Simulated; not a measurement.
## Geometry relaxation of AlIn3As4 (part 1 of 2)

- system: AlIn3As4 (8 atoms in the cell)
- method: DFT PBE, scalar-relativistic, plane waves, PAW, no spin polarisation

The structure was made by a generator, so it may or may not be a known phase. Figures and captions count atoms from 1; the log counts them from 0 in places.

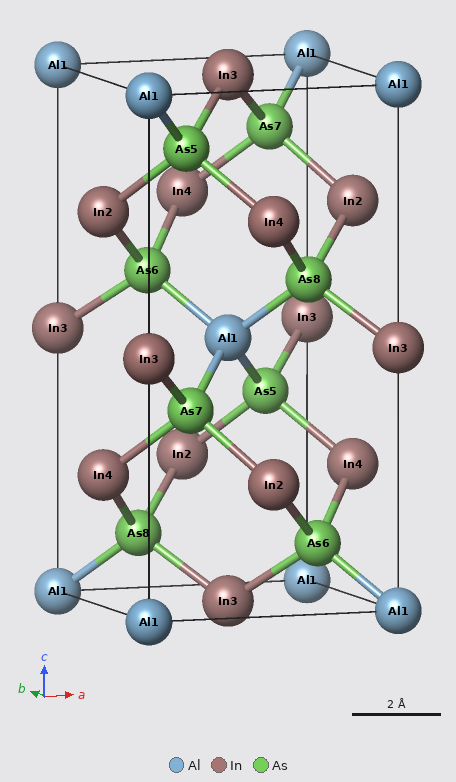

**Figure 1.** The input geometry (ball-and-stick view of the cell 2 times as large as that of the calculation, set on its symmetry axes, seen slightly off an axis; atoms are numbered from 1 in the order of the input). An atom can appear more than once, as a periodic image. Near neighbours in the periodic cell (some may lie outside the picture): Al has 4 As at 2.49 Å; In has 4 As at 2.67 to 2.68 Å; As has 1 Al at 2.49 Å and 3 In at 2.67 to 2.68 Å.

Input
```yaml
crystal:
  lattice:
    - [-3.032246, 3.032246, 6.059382]
    - [3.032246, -3.032246, 6.059382]
    - [3.032246, 3.032246, -6.059382]
  atoms:
    - { symbol: Al, position: [0.0, 0.0, 0.0] }
    - { symbol: In, position: [0.25, 0.75, 0.5] }
    - { symbol: In, position: [0.5, 0.5, 0.0] }
    - { symbol: In, position: [0.75, 0.25, 0.5] }
    - { symbol: As, position: [0.117152, 0.117152, 0.473445] }
    - { symbol: As, position: [0.356293, 0.882848, 0.0] }
    - { symbol: As, position: [0.643707, 0.643707, 0.526555] }
    - { symbol: As, position: [0.882848, 0.356293, 0.0] }
basis:
  ecutwfc: 420
kpoints:
  mp_grid: { grid: [10, 10, 10] }
hamiltonian:
  xc: pbe
scf:
  occupations: { method: fermi_dirac, width: 0.15 }
output:
  forces: true
  stress: true
  eigenvalues: true
relax:
  adjacent_minimum: "off"
  f_tol: 0.001
  max_steps: 60
  cell: { stress_tol: 0.01 }
```

Hardware: 4 threads of Intel Xeon (Granite Rapids), 192 GiB of memory available, shared host.

Launched with:
```bash
dft run input.yaml --threads 4 --pin off --max-ram 8192MiB --backend cpu --events-out ev --progress --plain --runs-dir out
```

The program's output
```
band count auto-derived: 64 (N_el = 102.0; filled up to band 51; 62 by the electrons, moments and atoms)
Engine: dft, x86_64-unknown-linux-gnu
Pseudopotentials: kind: paw
Pseudopotential: Al, paw, valence charge 3, recommended cutoff 420 eV (normal), Al.paw
Pseudopotential: In, paw, valence charge 13, recommended cutoff 420 eV (normal), In.paw
Pseudopotential: As, paw, valence charge 15, recommended cutoff 420 eV (normal), As.paw
Functional definition: PBE
  parameter kappa = 0.804
  parameter beta = 0.06672455060314922
  exchange = pbe_x(kappa = kappa, mu = beta*pi^2/3)
  correlation = pbe_c(beta = beta)
Crystal: 8 atoms, lattice volume = 222.852 Å³
Basis set: ecut = 420 eV, 4341 PW (Γ), exchange–correlation on 100×100×100 points (8 copies of the dense FFT grid, shifted against one another)
Bands: 64, of which v1, the nominal top of the filled ones, is band 51 counted from 1 (50 counted from 0)
Symmetry: 8 space group operations
Space group: I-42m (ITA 121), of the structure as read, at distance tolerance 6.1e-5 Å
k-points: 102 of 1000 (time reversal used)
Non-local potential: Al, projectors of the file, l = 0: 2, l = 1: 2, l = 2: 1
Non-local potential: In, projectors of the file, l = 0: 2, l = 1: 2, l = 2: 2, l = 3: 2
Non-local potential: As, projectors of the file, l = 0: 2, l = 1: 2, l = 2: 3, l = 3: 1
PAW form: soft (Blöchl's): semilocal exchange-correlation on the pseudo side does not see the compensation charge
PAW one-centre angular grid: Al, 110 points (default); XC on 64 Gauss nodes
PAW one-centre angular grid: In, 590 points (default); XC on 64 Gauss nodes
PAW one-centre angular grid: As, 590 points (default); XC on 64 Gauss nodes
Initial density: superposition of atomic densities (neutral atoms: chi_scale 0, normalization atom), corrected by the library's trained network
Initial wavefunctions: pseudopotential atomic-orbital guess
Functional: x = pbe(κ = 0.804, μ = 0.2195149727645171), c = pbe(β = 0.06672455060314922)
SCF iter   1: F=—  HF=-36757.991084 eV  |F-HF|=—  |Δ(HF+E_count)|=         —  Δρ=2.21e-3  dr2=2.33e-2  ethr=1.77e-3  ⟨swp⟩=8.0  Hψ=26439  notcnv=0
preconditioner: auto → Resta (q_TF=auto, 2.395 Å⁻¹)  ε∞=3.2  [insulator: Δε(μ)=0.687 eV  Ē_g=13.330 eV  σ=0.150 eV  W_gap=0.77  n_scr=60 (ndim 8)  ℏωp=19.6 eV  f_vac=0.088  D(μ)=0.08/eV (n_scr^D=0)  ε∞_Penn≈3.2]
SCF iter   2: F=—  HF=-36757.981893 eV  |F-HF|=—  |Δ(HF+E_count)|=   9.19e-3  Δρ=1.08e-3  dr2=4.50e-3  ethr=2.29e-5  ⟨swp⟩=2.0  Hψ=10663  notcnv=0
SCF iter   3: F=—  HF=-36757.981266 eV  |F-HF|=—  |Δ(HF+E_count)|=   6.27e-4  Δρ=3.86e-4  dr2=6.17e-4  ethr=4.41e-6  ⟨swp⟩=2.0  Hψ=9605  notcnv=0
SCF iter   4: F=—  HF=-36757.981376 eV  |F-HF|=—  |Δ(HF+E_count)|=   1.10e-4  Δρ=1.66e-4  dr2=9.52e-5  ethr=6.05e-7  ⟨swp⟩=2.4  Hψ=9376  notcnv=0
SCF iter   5: F=—  HF=-36757.981453 eV  |F-HF|=—  |Δ(HF+E_count)|=   7.71e-5  Δρ=4.98e-5  dr2=8.19e-6  ethr=9.33e-8  ⟨swp⟩=2.0  Hψ=11698  notcnv=0
SCF iter   6: F=—  HF=-36757.981459 eV  |F-HF|=—  |Δ(HF+E_count)|=   5.53e-6  Δρ=2.41e-5  dr2=1.17e-6  ethr=8.03e-9  ⟨swp⟩=2.0  Hψ=11724  notcnv=0
SCF iter   7: F=-36757.981461 eV  HF=-36757.981461 eV  |F-HF|=6.39e-8  |Δ(HF+E_count)|=   1.94e-6  Δρ=4.24e-6  dr2=3.48e-8  ethr=9.80e-11  ⟨swp⟩=7.2  Hψ=29993  notcnv=0
SCF 1 converged in 7 iterations: F = -36757.981461 eV  dr2 = 3.48e-8
  greatest PAW one-centre occupation: 0.999 electrons in one spin orbital (limit 2), on the As atom at site 4 (counted from 0), in its partial waves of l = 2
relax step   1: F+E_penalty+E_count = -36757.98146082 eV  Δ(F+E_penalty+E_count) = +0.000e0 eV  max|allowed force component| = 8.563e-4 eV/Å  Δτ_max = 0.0000 Å  P = +0.046 GPa  Ω = 222.852 Å³  (7 SCF iters, dr2 threshold 1.00e-7 eV, accepted)
Crystal: 8 atoms, lattice volume = 223.136 Å³
Initial density: handed on by an earlier stage of this run
Initial wavefunctions: those handed on with the density
iter 1 solved again at ethr=8.50e-9 eV; its pass at ethr=3.10e-3 eV (dr2=8.67e-6 eV) is discarded
SCF iter   1: F=—  HF=-36757.981430 eV  |F-HF|=—  |Δ(HF+E_count)|=         —  Δρ=4.69e-5  dr2=6.99e-6  ethr=8.50e-9  ⟨swp⟩=3.0  Hψ=28110  notcnv=0
preconditioner: auto → Resta (q_TF=auto, 2.395 Å⁻¹)  ε∞=3.2  [insulator: Δε(μ)=0.692 eV  Ē_g=13.317 eV  σ=0.150 eV  W_gap=0.77  n_scr=60 (ndim 8)  ℏωp=19.6 eV  f_vac=0.078  D(μ)=0.08/eV (n_scr^D=0)  ε∞_Penn≈3.2]
SCF iter   2: F=—  HF=-36757.981426 eV  |F-HF|=—  |Δ(HF+E_count)|=   3.43e-6  Δρ=2.70e-5  dr2=2.16e-6  ethr=6.86e-9  ⟨swp⟩=1.2  Hψ=6560  notcnv=0
SCF iter   3: F=—  HF=-36757.981427 eV  |F-HF|=—  |Δ(HF+E_count)|=   4.24e-7  Δρ=6.38e-6  dr2=1.54e-7  ethr=2.12e-9  ⟨swp⟩=3.0  Hψ=12031  notcnv=0
SCF iter   4: F=—  HF=-36757.981427 eV  |F-HF|=—  |Δ(HF+E_count)|=   6.65e-8  Δρ=2.74e-6  dr2=2.41e-8  ethr=1.51e-10  ⟨swp⟩=2.0  Hψ=11763  notcnv=0
SCF iter   5: F=-36757.981427 eV  HF=-36757.981427 eV  |F-HF|=4.29e-9  |Δ(HF+E_count)|=   3.63e-8  Δρ=8.81e-7  dr2=2.34e-9  ethr=6.22e-12  ⟨swp⟩=4.0  Hψ=19314  notcnv=0
SCF 2 converged in 5 iterations: F = -36757.981427 eV  dr2 = 2.34e-9
  greatest PAW one-centre occupation: 0.999 electrons in one spin orbital (limit 2), on the As atom at site 5 (counted from 0), in its partial waves of l = 2
relax step   2: F+E_penalty+E_count = -36757.98142678 eV  Δ(F+E_penalty+E_count) = +3.405e-5 eV  max|allowed force component| = 2.509e-3 eV/Å  Δτ_max = 0.0004 Å  P = -0.021 GPa  Ω = 223.136 Å³  energy of the carried Pulay correction = -5.563e-5 eV  (5 SCF iters, dr2 threshold 6.34e-9 eV, accepted)
Crystal: 8 atoms, lattice volume = 223.049 Å³
iter 1 solved again at ethr=1.33e-9 eV; its pass at ethr=3.10e-3 eV (dr2=1.36e-6 eV) is discarded
SCF iter   1: F=—  HF=-36757.981456 eV  |F-HF|=—  |Δ(HF+E_count)|=         —  Δρ=2.41e-5  dr2=1.22e-6  ethr=1.33e-9  ⟨swp⟩=3.0  Hψ=28046  notcnv=0
preconditioner: auto → Resta (q_TF=auto, 2.395 Å⁻¹)  ε∞=3.2  [insulator: Δε(μ)=0.692 eV  Ē_g=13.319 eV  σ=0.150 eV  W_gap=0.77  n_scr=60 (ndim 8)  ℏωp=19.6 eV  f_vac=0.077  D(μ)=0.08/eV (n_scr^D=0)  ε∞_Penn≈3.2]
SCF iter   2: F=—  HF=-36757.981453 eV  |F-HF|=—  |Δ(HF+E_count)|=   2.98e-6  Δρ=1.30e-5  dr2=3.38e-7  ethr=1.19e-9  ⟨swp⟩=1.2  Hψ=6552  notcnv=0
SCF iter   3: F=—  HF=-36757.981453 eV  |F-HF|=—  |Δ(HF+E_count)|=   4.72e-9  Δρ=1.96e-6  dr2=1.21e-8  ethr=3.32e-10  ⟨swp⟩=3.0  Hψ=12064  notcnv=0
SCF iter   4: F=—  HF=-36757.981453 eV  |F-HF|=—  |Δ(HF+E_count)|=  5.53e-10  Δρ=9.50e-7  dr2=2.81e-9  ethr=1.18e-11  ⟨swp⟩=2.0  Hψ=11732  notcnv=0
SCF iter   5: F=-36757.981453 eV  HF=-36757.981453 eV  |F-HF|=3.93e-10  |Δ(HF+E_count)|=   2.58e-9  Δρ=2.48e-7  dr2=2.37e-10  ethr=1.11e-12  ⟨swp⟩=4.0  Hψ=18985  notcnv=0
SCF 3 converged in 5 iterations: F = -36757.981453 eV  dr2 = 2.37e-10
relax step   3: F+E_penalty+E_count = -36757.98145264 eV  Δ(F+E_penalty+E_count) = -2.587e-5 eV  max|allowed force component| = 3.179e-4 eV/Å  Δτ_max = 0.0004 Å  P = -0.000 GPa  Ω = 223.049 Å³  energy of the carried Pulay correction = -3.863e-5 eV  (5 SCF iters, dr2 threshold 1.13e-9 eV, accepted)
Initial wavefunctions: pseudopotential atomic-orbital guess (no wavefunctions were taken with the density)
iter 1 solved again at ethr=6.35e-7 eV; its pass at ethr=3.10e-3 eV (dr2=6.48e-4 eV) is discarded
SCF iter   1: F=—  HF=-36757.981502 eV  |F-HF|=—  |Δ(HF+E_count)|=         —  Δρ=4.51e-6  dr2=1.15e-8  ethr=6.35e-7  ⟨swp⟩=2.4  Hψ=39613  notcnv=0
eigensolver tolerance schedule: the retry pair's looser diagonalisation over-reported the residual by 56086.32 of it (diagonalisation noise at an unbounded share of the residual, at the tolerance the schedule requests for it); recorded, not acted on — ethr = c·dr2/N_el stays at c = 1.0e-1
SCF iter   2: F=—  HF=-36757.981491 eV  |F-HF|=—  |Δ(HF+E_count)|=   1.06e-5  Δρ=2.13e-6  dr2=4.21e-9  ethr=1.13e-11  ⟨swp⟩=4.0  Hψ=15397  notcnv=0
SCF iter   3: F=—  HF=-36757.981491 eV  |F-HF|=—  |Δ(HF+E_count)|=   1.26e-7  Δρ=1.46e-6  dr2=1.29e-9  ethr=4.13e-12  ⟨swp⟩=1.6  Hψ=6629  notcnv=0
SCF iter   4: F=—  HF=-36757.981491 eV  |F-HF|=—  |Δ(HF+E_count)|=   1.25e-7  Δρ=1.62e-7  dr2=2.41e-11  ethr=1.26e-12  ⟨swp⟩=2.0  Hψ=7774  notcnv=0
SCF iter   5: F=—  HF=-36757.981491 eV  |F-HF|=—  |Δ(HF+E_count)|=   1.29e-9  Δρ=8.48e-8  dr2=2.31e-11  ethr=1.00e-12  ⟨swp⟩=7.2  Hψ=27892  notcnv=0
SCF iter   6: F=—  HF=-36757.981491 eV  |F-HF|=—  |Δ(HF+E_count)|=  7.28e-12  Δρ=4.25e-8  dr2=4.88e-12  ethr=1.00e-12  ⟨swp⟩=1.0  Hψ=6528  notcnv=0
SCF iter   7: F=-36757.981491 eV  HF=-36757.981491 eV  |F-HF|=1.46e-11  |Δ(HF+E_count)|=  2.91e-11  Δρ=6.59e-9  dr2=9.79e-14  ethr=1.00e-12  ⟨swp⟩=5.0  Hψ=21682  notcnv=0
SCF 4 converged in 7 iterations: F = -36757.981491 eV  dr2 = 9.79e-14
  greatest PAW one-centre occupation: 0.999 electrons in one spin orbital (limit 2), on the As atom at site 7 (counted from 0), in its partial waves of l = 2
relax step   4: F+E_penalty+E_count = -36757.98149136 eV  Δ(F+E_penalty+E_count) = -3.871e-5 eV  max|allowed force component| = 3.164e-4 eV/Å  Δτ_max = 0.0000 Å  P = -0.000 GPa  Ω = 223.049 Å³  stress off target by 1.06e-4 GPa  SCF on the basis re-selected at this cell (its energy is not comparable with the rows above)  (7 SCF iters)
```

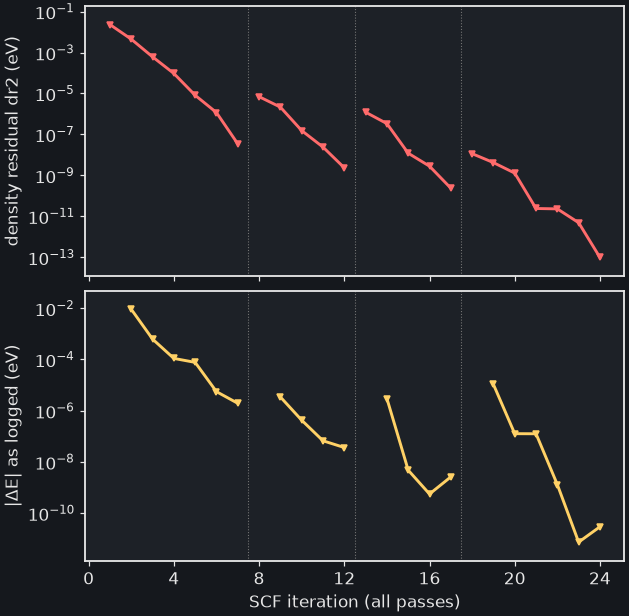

**Figure 2.** Convergence of the self-consistent field: density residual dr2 and size of the energy change against the SCF iteration. The dotted lines part the SCF passes of the relaxation: geometry steps, rejected trials and re-solves on a re-selected basis. The passes take 7, 5, 5 and 7 iterations.

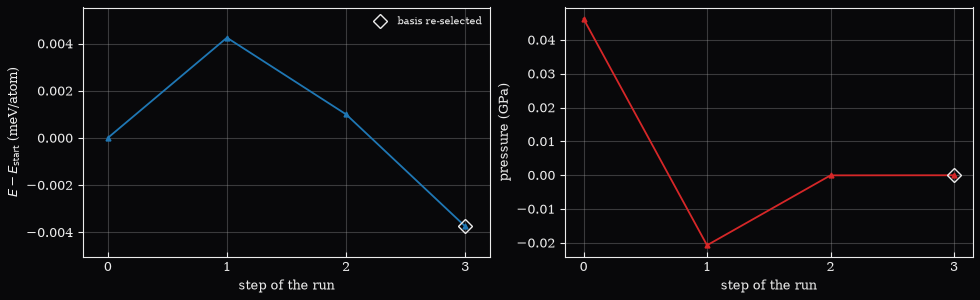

**Figure 3.** Progress of the relaxation, step by step (the first geometry is step 0 here and step 1 in the log). After 2 geometry steps the energy has risen by next to nothing (0.0 meV per atom). The largest force component goes from 0.00086 to 0.00032 eV/Å. Pressure: 0.05 GPa at the start and 0.00 GPa at the end. No atom moves by more than 0.005 Å relative to the cell. Cell: a = b 6.064 → 6.067 Å (0.0 %), c 12.119 → 12.120 Å (0.0 %). Volume +0.1 %. The space group stays I-42m (No. 121). A last SCF at the same geometry on a re-selected plane-wave basis shifts the energy by next to nothing (0.0 meV per atom).

Run time: the PBE cell relaxation behind this (8 atoms in its input) needed 77 s of wall time on 4 threads of Intel Xeon 6975P-C (Granite Rapids). The machine was shared, so the time is rough. The program was a development build.
